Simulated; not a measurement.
# Honeycomb AlAs monolayer in a perpendicular field

What dipole does a perpendicular field induce in the honeycomb AlAs monolayer, and does the gap follow? A positive field points along +c.

Method: plane-wave DFT, PBE-D3(BJ), built-in PAW (set soft_1); PAW set soft_1.

### Step 1. Starting point

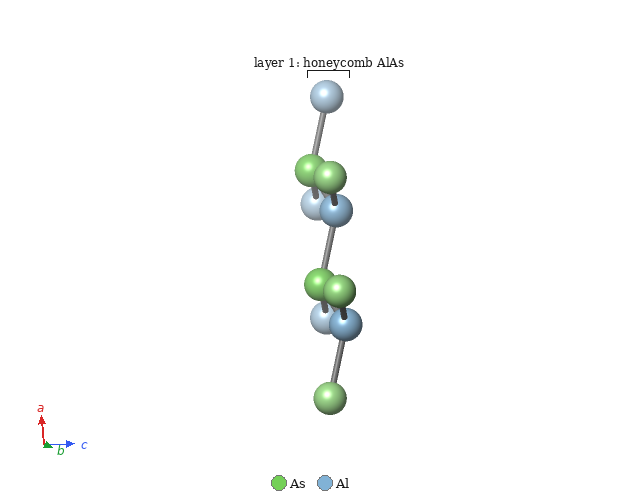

Start, viewed from the side, with the c axis across the page; arsenic green, aluminium light blue. 2×1×1 cells are drawn. Some periodic images of atoms are drawn too.

The cell holds 2 atoms: 1 As and 1 Al. Its edges and angles: a = 4.070 Å, b = 4.070 Å, c = 32.000 Å, α = 90.0°, β = 90.0°, γ = 120.0°. Vacuum lies along c.

### Step 2. Relaxation

The starting cell is a guess, so the in-plane lattice and the atoms are relaxed first, with the slab cut off from its images along the normal.

input.yaml

```yaml
crystal:
  lattice:
    - [4.07, 0.0, 0.0]
    - [-2.035, 3.5247233934, 0.0]
    - [0.0, 0.0, 31.9999999995]
  atoms:
    - { symbol: As, position: [0.6666666667, 0.3333333333, 0.4921875] }
    - { symbol: Al, position: [0.3333333333, 0.6666666667, 0.5078125] }
  periodic: [true, true, false]
kpoints:
  mp_grid: { grid: [12, 12, 1] }
hamiltonian:
  xc: pbe
  dispersion: d3bj
  pseudopotentials: { kind: paw, paw: { folder: soft_1 } }
scf:
  occupations: { method: fermi_dirac, width: 0.05 }
  convergence: { dr2_threshold: 1.0e-09 }
relax:
  f_tol: 0.004
  max_steps: 90
  cell: {}
output:
  write_potential: true
  write_density: true
  volumetric_format: npy
```

Command:

```sh
$ dft run input.yaml --threads 2 --pin off --max-ram 3072MiB --backend cpu --events-out ev --progress --plain --runs-dir out
```

Numbers of over 12 decimals in the logs are rounded to 6 here.

Output:

```text
Warning: relax.cell: scf.convergence.dr2_threshold = 1e-9 eV is looser than the 1.81405895691e-10 eV advised for a relaxation that steers and ends on the stress (1e-10 eV for each atom of the cell: 2, times the square of relax.cell.stress_2d_tol = 0.05 N/m over 10.5 Å (the atoms' height at the walk's start and 5 Å past either face), 4.762e-2 GPa, over a crystal's default 0.05). What an SCF threshold leaves in a stress goes as its square root, and in the free energy as the threshold itself, and one threshold admits the most on a small cell: [figures from the program's tests cut] Set scf.convergence.dr2_threshold to 1.81405895691e-10 eV or tighter. [rest of the remark cut]
Engine: dft, aarch64-unknown-linux-gnu
Pseudopotentials: kind: paw
Pseudopotential: As, paw, valence charge 15, recommended cutoff 420 eV (normal), soft_1/As.paw
Pseudopotential: Al, paw, valence charge 3, recommended cutoff 420 eV (normal), soft_1/Al.paw
Functional definition: PBE
  parameter kappa = 0.804
  parameter beta = 0.066725
  exchange = pbe_x(kappa = kappa, mu = beta*pi^2/3)
  correlation = pbe_c(beta = beta)
Crystal: 2 atoms, lattice volume = 459.060 Å³
Basis set: ecut = 420 eV, 8963 PW (Γ), exchange–correlation on 60×60×432 points (8 copies of the dense FFT grid, shifted against one another)
Bands: 13, of which v1, the nominal top of the filled ones, is band 9 counted from 1 (8 counted from 0)
Symmetry: 6 space group operations
Space group: P3m1 (ITA 156), of the structure as read, at distance tolerance 7.7e-5 Å
k-points: 19 of 144 (time reversal used)
Non-local potential: As, projectors of the file, l = 0: 2, l = 1: 2, l = 2: 3, l = 3: 1
Non-local potential: Al, projectors of the file, l = 0: 2, l = 1: 2, l = 2: 1
PAW form: soft (Blöchl's): semilocal exchange-correlation on the pseudo side does not see the compensation charge
PAW one-centre angular grid: As, 590 points (default); XC on 64 Gauss nodes
PAW one-centre angular grid: Al, 110 points (default); XC on 64 Gauss nodes
Initial density: superposition of atomic densities (neutral atoms: chi_scale 0, normalization atom)
Initial wavefunctions: pseudopotential atomic-orbital guess
Functional: x = pbe(κ = 0.804, μ = 0.219515), c = pbe(β = 0.066725)
SCF iter   1: F=—  HF=-5394.333324 eV  |F-HF|=—  |Δ(HF+E_count)|=         —  Δρ=1.34e-2  dr2=1.77e0  ethr=3.10e-3  ⟨swp⟩=10.8  Hψ=2220  notcnv=0
preconditioner: auto → none  [insulator: Δε(μ)=1.919 eV  Ē_g=9.207 eV  σ=0.050 eV  W_gap=1.00  n_scr=16 (ndim 8)  ℏωp=4.9 eV  f_vac=0.816  D(μ)=0.00/eV (n_scr^D=0)  ε∞_Penn≈1.3]
SCF iter   2: F=—  HF=-5394.066684 eV  |F-HF|=—  |Δ(HF+E_count)|=   2.67e-1  Δρ=7.02e-3  dr2=1.04e0  ethr=3.10e-3  ⟨swp⟩=4.8  Hψ=718  notcnv=0
SCF iter   3: F=—  HF=-5393.925401 eV  |F-HF|=—  |Δ(HF+E_count)|=   1.41e-1  Δρ=4.35e-3  dr2=2.97e-1  ethr=3.10e-3  ⟨swp⟩=4.2  Hψ=906  notcnv=0
SCF iter   4: F=—  HF=-5393.876533 eV  |F-HF|=—  |Δ(HF+E_count)|=   4.89e-2  Δρ=2.09e-3  dr2=4.07e-2  ethr=1.65e-3  ⟨swp⟩=3.1  Hψ=552  notcnv=0
SCF iter   5: F=—  HF=-5393.869817 eV  |F-HF|=—  |Δ(HF+E_count)|=   6.72e-3  Δρ=4.65e-4  dr2=1.04e-3  ethr=2.26e-4  ⟨swp⟩=3.9  Hψ=485  notcnv=0
SCF iter   6: F=—  HF=-5393.869792 eV  |F-HF|=—  |Δ(HF+E_count)|=   2.57e-5  Δρ=9.24e-5  dr2=3.76e-5  ethr=5.79e-6  ⟨swp⟩=3.1  Hψ=431  notcnv=0
SCF iter   7: F=—  HF=-5393.869817 eV  |F-HF|=—  |Δ(HF+E_count)|=   2.57e-5  Δρ=1.60e-5  dr2=1.66e-6  ethr=2.09e-7  ⟨swp⟩=2.7  Hψ=366  notcnv=0
SCF iter   8: F=—  HF=-5393.869832 eV  |F-HF|=—  |Δ(HF+E_count)|=   1.43e-5  Δρ=1.58e-6  dr2=9.56e-9  ethr=9.24e-9  ⟨swp⟩=2.6  Hψ=354  notcnv=0
SCF iter   9: F=—  HF=-5393.869832 eV  |F-HF|=—  |Δ(HF+E_count)|=  9.19e-10  Δρ=4.71e-7  dr2=1.45e-9  ethr=5.56e-12  ⟨swp⟩=12.0  Hψ=1681  notcnv=0
SCF iter  10: F=-5393.869832 eV  HF=-5393.869832 eV  |F-HF|=2.04e-10  |Δ(HF+E_count)|=  8.57e-10  Δρ=1.52e-7  dr2=2.89e-10  ethr=5.56e-12  ⟨swp⟩=8.4  Hψ=1251  notcnv=0
SCF 1 converged in 10 iterations: F = -5393.869832 eV  dr2 = 2.89e-10
  greatest PAW one-centre occupation: 0.999 electrons in one spin orbital (limit 2), on the As atom at site 0 (counted from 0), in its partial waves of l = 2
relax step   1: F+E_penalty+E_count = -5393.86983151 eV  Δ(F+E_penalty+E_count) = +0.000e0 eV  max|allowed force component| = 1.162e-1 eV/Å  Δτ_max = 0.0000 Å  P = -0.770 N/m  Ω = 459.060 Å³  fix = [c, alpha, beta]  reactions: c +0.000 N/m  (10 SCF iters, accepted)
Crystal: 2 atoms, lattice volume = 454.971 Å³
Basis set: ecut = 420 eV, 8903 PW (Γ), exchange–correlation on 60×60×432 points (8 copies of the dense FFT grid, shifted against one another)
Initial density: handed on by an earlier stage of this run
Initial wavefunctions: those handed on with the density
iter 1 solved again at ethr=2.88e-6 eV; its pass at ethr=3.10e-3 eV (dr2=5.19e-4 eV) is discarded
SCF iter   1: F=—  HF=-5393.876085 eV  |F-HF|=—  |Δ(HF+E_count)|=         —  Δρ=2.56e-4  dr2=4.95e-4  ethr=2.88e-6  ⟨swp⟩=3.5  Hψ=2045  notcnv=0
preconditioner: auto → none  [insulator: Δε(μ)=1.768 eV  Ē_g=8.618 eV  σ=0.050 eV  W_gap=1.00  n_scr=16 (ndim 8)  ℏωp=4.9 eV  f_vac=0.831  D(μ)=0.00/eV (n_scr^D=0)  ε∞_Penn≈1.3]
SCF iter   2: F=—  HF=-5393.875932 eV  |F-HF|=—  |Δ(HF+E_count)|=   1.53e-4  Δρ=9.29e-5  dr2=3.91e-5  ethr=2.75e-6  ⟨swp⟩=2.1  Hψ=330  notcnv=0
SCF iter   3: F=—  HF=-5393.875951 eV  |F-HF|=—  |Δ(HF+E_count)|=   1.88e-5  Δρ=4.52e-5  dr2=3.27e-5  ethr=2.17e-7  ⟨swp⟩=3.4  Hψ=465  notcnv=0
SCF iter   4: F=—  HF=-5393.875949 eV  |F-HF|=—  |Δ(HF+E_count)|=   1.94e-6  Δρ=2.45e-5  dr2=1.65e-5  ethr=1.81e-7  ⟨swp⟩=2.2  Hψ=318  notcnv=0
SCF iter   5: F=—  HF=-5393.875946 eV  |F-HF|=—  |Δ(HF+E_count)|=   2.49e-6  Δρ=9.51e-6  dr2=1.37e-6  ethr=9.15e-8  ⟨swp⟩=2.1  Hψ=294  notcnv=0
SCF iter   6: F=—  HF=-5393.875960 eV  |F-HF|=—  |Δ(HF+E_count)|=   1.34e-5  Δρ=2.73e-6  dr2=1.76e-7  ethr=7.63e-9  ⟨swp⟩=2.0  Hψ=319  notcnv=0
SCF iter   7: F=-5393.875960 eV  HF=-5393.875960 eV  |F-HF|=4.00e-11  |Δ(HF+E_count)|=   2.39e-8  Δρ=3.80e-7  dr2=9.64e-10  ethr=5.56e-12  ⟨swp⟩=11.7  Hψ=2037  notcnv=0
SCF 2 converged in 7 iterations: F = -5393.875960 eV  dr2 = 9.64e-10
relax step   2: F+E_penalty+E_count = -5393.87595956 eV  Δ(F+E_penalty+E_count) = -6.128e-3 eV  max|allowed force component| = 6.052e-2 eV/Å  Δτ_max = 0.0088 Å  P = -0.358 N/m  Ω = 454.971 Å³  energy of the carried Pulay correction = +5.063e-5 eV  fix = [c, alpha, beta]  reactions: c -0.000 N/m  (7 SCF iters, accepted)
Crystal: 2 atoms, lattice volume = 451.519 Å³
Basis set: ecut = 420 eV, 8867 PW (Γ), exchange–correlation on 60×60×432 points (8 copies of the dense FFT grid, shifted against one another)
iter 1 solved again at ethr=2.41e-6 eV; its pass at ethr=3.10e-3 eV (dr2=4.35e-4 eV) is discarded
SCF iter   1: F=—  HF=-5393.877873 eV  |F-HF|=—  |Δ(HF+E_count)|=         —  Δρ=2.40e-4  dr2=4.09e-4  ethr=2.41e-6  ⟨swp⟩=3.3  Hψ=2016  notcnv=0
preconditioner: auto → none  [insulator: Δε(μ)=1.819 eV  Ē_g=8.672 eV  σ=0.050 eV  W_gap=1.00  n_scr=16 (ndim 8)  ℏωp=4.9 eV  f_vac=0.832  D(μ)=0.00/eV (n_scr^D=0)  ε∞_Penn≈1.3]
SCF iter   2: F=—  HF=-5393.877754 eV  |F-HF|=—  |Δ(HF+E_count)|=   1.19e-4  Δρ=8.85e-5  dr2=2.80e-5  ethr=2.27e-6  ⟨swp⟩=2.3  Hψ=343  notcnv=0
SCF iter   3: F=—  HF=-5393.877776 eV  |F-HF|=—  |Δ(HF+E_count)|=   2.17e-5  Δρ=3.42e-5  dr2=8.75e-6  ethr=1.56e-7  ⟨swp⟩=3.3  Hψ=477  notcnv=0
SCF iter   4: F=—  HF=-5393.877778 eV  |F-HF|=—  |Δ(HF+E_count)|=   1.59e-6  Δρ=1.98e-5  dr2=1.50e-5  ethr=4.86e-8  ⟨swp⟩=2.4  Hψ=326  notcnv=0
SCF iter   5: F=—  HF=-5393.877775 eV  |F-HF|=—  |Δ(HF+E_count)|=   2.73e-6  Δρ=5.30e-6  dr2=1.88e-7  ethr=4.86e-8  ⟨swp⟩=2.1  Hψ=302  notcnv=0
SCF iter   6: F=—  HF=-5393.877788 eV  |F-HF|=—  |Δ(HF+E_count)|=   1.32e-5  Δρ=1.17e-6  dr2=5.62e-9  ethr=1.04e-9  ⟨swp⟩=3.6  Hψ=471  notcnv=0
SCF iter   7: F=—  HF=-5393.877788 eV  |F-HF|=—  |Δ(HF+E_count)|=   4.61e-9  Δρ=2.91e-7  dr2=1.09e-9  ethr=5.56e-12  ⟨swp⟩=11.3  Hψ=1555  notcnv=0
SCF iter   8: F=-5393.877788 eV  HF=-5393.877788 eV  |F-HF|=6.82e-11  |Δ(HF+E_count)|=  1.77e-10  Δρ=7.83e-8  dr2=1.06e-10  ethr=5.56e-12  ⟨swp⟩=8.4  Hψ=1216  notcnv=0
SCF 3 converged in 8 iterations: F = -5393.877788 eV  dr2 = 1.06e-10
relax step   3: F+E_penalty+E_count = -5393.87778827 eV  Δ(F+E_penalty+E_count) = -1.829e-3 eV  max|allowed force component| = 6.961e-3 eV/Å  Δτ_max = 0.0100 Å  P = +0.032 N/m  Ω = 451.519 Å³  energy of the carried Pulay correction = +9.374e-5 eV  fix = [c, alpha, beta]  reactions: c +0.000 N/m  (8 SCF iters, accepted)
[...]
relax step   4: F+E_penalty+E_count = -5393.87781882 eV  Δ(F+E_penalty+E_count) = -3.055e-5 eV  max|allowed force component| = 4.301e-3 eV/Å  Δτ_max = 0.0018 Å  P = +0.011 N/m  Ω = 451.869 Å³  energy of the carried Pulay correction = +8.935e-5 eV  fix = [c, alpha, beta]  reactions: c +0.000 N/m  (6 SCF iters, accepted)
[...]
relax step   5: F+E_penalty+E_count = -5393.87782795 eV  Δ(F+E_penalty+E_count) = -9.134e-6 eV  max|allowed force component| = 1.520e-4 eV/Å  Δτ_max = 0.0022 Å  P = -0.000 N/m  Ω = 452.149 Å³  energy of the carried Pulay correction = +8.585e-5 eV  fix = [c, alpha, beta]  reactions: c -0.000 N/m  (6 SCF iters, accepted)
Basis set: ecut = 420 eV, 8867 PW (Γ), exchange–correlation on 54×54×432 points (8 copies of the dense FFT grid, shifted against one another)
Initial wavefunctions: pseudopotential atomic-orbital guess (no wavefunctions were taken with the density)
iter 1 solved again at ethr=5.18e-7 eV; its pass at ethr=3.10e-3 eV (dr2=9.33e-5 eV) is discarded
SCF iter   1: F=—  HF=-5393.877754 eV  |F-HF|=—  |Δ(HF+E_count)|=         —  Δρ=3.24e-6  dr2=1.06e-8  ethr=5.18e-7  ⟨swp⟩=5.0  Hψ=3017  notcnv=0
eigensolver tolerance schedule: the retry pair's looser diagonalisation over-reported the residual by 8827.88 of it (diagonalisation noise at an unbounded share of the residual, at the tolerance the schedule requests for it); recorded, not acted on — ethr = c·dr2/N_el stays at c = 1.0e-1
preconditioner: auto → none  [insulator: Δε(μ)=1.799 eV  Ē_g=8.666 eV  σ=0.050 eV  W_gap=1.00  n_scr=16 (ndim 8)  ℏωp=4.9 eV  f_vac=0.832  D(μ)=0.00/eV (n_scr^D=0)  ε∞_Penn≈1.3]
SCF iter   2: F=—  HF=-5393.877747 eV  |F-HF|=—  |Δ(HF+E_count)|=   6.77e-6  Δρ=1.72e-6  dr2=7.05e-9  ethr=5.87e-11  ⟨swp⟩=4.6  Hψ=680  notcnv=0
SCF iter   3: F=—  HF=-5393.877747 eV  |F-HF|=—  |Δ(HF+E_count)|=   1.23e-8  Δρ=9.38e-7  dr2=1.01e-8  ethr=3.91e-11  ⟨swp⟩=2.6  Hψ=353  notcnv=0
SCF iter   4: F=-5393.877747 eV  HF=-5393.877747 eV  |F-HF|=6.69e-10  |Δ(HF+E_count)|=  5.11e-10  Δρ=4.27e-7  dr2=4.41e-10  ethr=5.56e-12  ⟨swp⟩=14.5  Hψ=2172  notcnv=0
SCF 6 converged in 4 iterations: F = -5393.877747 eV  dr2 = 4.41e-10
relax step   6: F+E_penalty+E_count = -5393.87774725 eV  Δ(F+E_penalty+E_count) = +8.070e-5 eV  max|allowed force component| = 1.529e-4 eV/Å  Δτ_max = 0.0000 Å  P = -0.001 N/m  Ω = 452.149 Å³  fix = [c, alpha, beta]  reactions: c -0.000 N/m  stress off target by 1.39e-3 N/m on what of the cell is left free  SCF on the basis re-selected at this cell (its energy is not comparable with the rows above)  (4 SCF iters)
basis re-selected at this cell: Δ(F+E_penalty+E_count) = +8.070e-5 eV, ΔP = -0.001 N/m vs the last step (what re-selecting the basis moved, of the pressure what is left beyond the Pulay correction that the steps carried, after the strain that the cell walked since its last selection, with what the two solves' SCF thresholds leave and, on support functions, any second-order correction that the steps lacked; it is no measure of the basis error at this ecutwfc). The dense FFT grid was sized anew with the basis: this SCF ran on 27×27×216 points, the steps before it on 30×30×216, so part of this shift can come from that change (see relax.cell in the input reference). [rest of the remark cut]
WARN: The output density's exchange-correlation potential varies sharply where the density is thin. Do not read a vacuum level from v_tot or v_xc, or from such a field of the output density. On a cell that repeats whose density bears no net charge and no dipole along the vacuum's axis use v_es (v_loc + v_h of the components); under efield.dipole_correction with no amplitude use v_es + v_field, which holds any externa [...]
SCF converged after 4 iterations
Free energy (F): -5393.877747 eV
Harris-Foulkes:  -5393.877747 eV  (|F-HF|=6.69e-10)
Internal energy: -5393.877747 eV  (E = F + TS)
E sigma→0 (E₀):  -5393.877747 eV
Fermi energy:    -4.265162 eV
--- Per-component energies (eV) ---
  E_band       = -468.875124
  E_kinetic    = 118.446224
  E_local      = -17632.909639  (includes V_loc(G=0)·N_el)
  E_nonlocal   = -383.005860
  E_hartree    = 8822.688915
  E_xc         = -106.719704
  E_vxc        = -100.968946  (∫ρ·V_xc dr)
  E_paw        = -2482.884898  (= ΣΔE_a)
  E_vpaw       = -115.815224  (= ΣTr[D̂ρ^β])
  E_aug_tail   = -0.000007  (compensation charges beyond the density's cutoff)
  E_ewald      = 6270.770197
  E_disp       = -0.262974  (pairwise vdW)
  E_smearing   = -0.000000  (= −TS)
  E_closure    = -0.000000  (closes the sum)
  Σ components = -5393.877747   (vs F -5393.877747, Δ=0.00e0)
--- Forces (eV/Å), atoms counted from 1 ---
  atom   1  As     0.00000000     0.00000000     0.00015802
  atom   2  Al     0.00000000    -0.00000000    -0.00014778
  max |Σ_I F_I| component: 1.02e-5 eV/Å
--- 2D stress c σ (N/m, compression-positive) ---
       -0.001388       0.000000       0.000000
        0.000000      -0.001388       0.000000
        0.000000       0.000000      -0.000000
  P = ½ c Tr σ = -0.0014 N/m
--- Band table (eV; the first three rows and the last of 19) ---
  k-point 0: bands = [... 5 lower, -16.0716, -7.2548, -5.7310, -5.7310, -3.3949, -1.4739, -0.4133, -0.4133]
  k-point 1: bands = [... 5 lower, -16.0157, -7.2309, -6.2631, -5.8313, -2.9501, -1.3545, -0.5094, -0.1993]
  k-point 2: bands = [... 5 lower, -15.8539, -7.5832, -6.7683, -6.0761, -2.4543, -1.3135, -0.2266, 0.0853]
  k-point 18: bands = [... 5 lower, -14.7787, -10.1092, -8.3990, -5.1936, -3.0318, -0.1751, 1.1823, 1.8136]
  the weakly bound empty levels are not read free of the cell's end (no_gap_told)
--- Relaxed structure (5 steps of the walk, 5 accepted, 1 SCFs on fresh bases) ---
  F+E_penalty+E_count = -5393.87774725 eV   max|allowed force component| = 1.529e-4 eV/Å   (the final SCF, on the basis selected at the relaxed cell)
  cell:  # Å, volume = 452.1490 Å³
    - [4.039248, -2.2761290181363104e-18, 0]
    - [-2.019624, 3.498091, 0]
    - [0, 0, 31.9999999995]
  atoms:
    - { symbol: As, position: [0.666667, 0.333333, 0.492903] }
    - { symbol: Al, position: [0.333333, 0.666667, 0.507097] }
```

The job ended after 29 s (2 threads of Arm Neoverse V2, shared host; peak memory 0.58 GiB; 56 s of CPU time).

Relaxation path:

```tsv
step	energy less that of the first step (eV)	largest force component (eV/Å)	volume (Å³)
1	0.0000	0.1162	459.06
2	-0.0061	0.0605	454.97
3	-0.0080	0.0070	451.52
4	-0.0080	0.0043	451.87
5	-0.0080	0.0002	452.15
6*	-0.0079	0.0002	452.15
```

Relaxation steps marked * repeat the geometry before them on a plane-wave basis chosen anew for their cell, so energy and pressure can jump there.

Forces are held to the 6 operations that the run works with; a distortion that breaks them can't arise in this run.

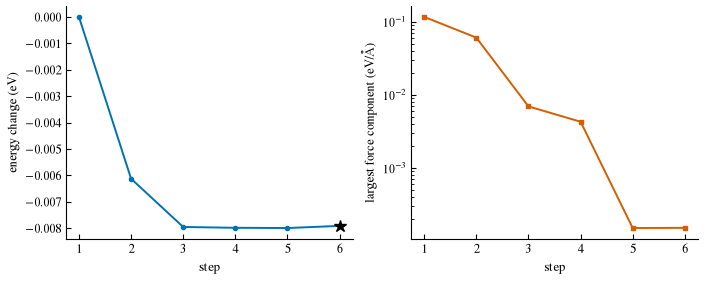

Energy and largest force along the relaxation. Stars mark steps on a basis chosen anew.

```tsv
cell as run	before	after	change
a (Å)	4.070	4.039	-0.8 %
b (Å)	4.070	4.039	-0.8 %
```

The atoms that moved most (Å, along periodic axes as changes of fractional coordinates times the final cell, across vacuum about the mean position):

```tsv
atom	dx	dy	dz	length
As1	0.000	0.000	0.023	0.023
Al2	0.000	0.000	-0.023	0.023
```

The relaxed structure:

```
As Al
1.0
     4.03925    0.00000    0.00000
    -2.01962    3.49809    0.00000
     0.00000    0.00000   32.00000
As Al
1 1
Cartesian
  2.0196 1.1660 15.7729
  0.0000 2.3321 16.2271
```

The lattice constant a goes from 4.070 to 4.039 Å.

[end of part 1 of 2]

[Logs are printed without paths, hosts, clocks, repeated set-up lines and the standing remarks that a program may print on its own settings, such as how far it seeks lower states.]

[Hosts, paths, dates, database ids (printed as entryN), source tags and the programs' standing remarks are cut or masked in the printed files.]

[Maps of the electrostatic potential energy from the program leave out the sawtooth potential of an applied field or a dipole correction, so their vacuum need not be flat; planar profiles and work functions include it.]
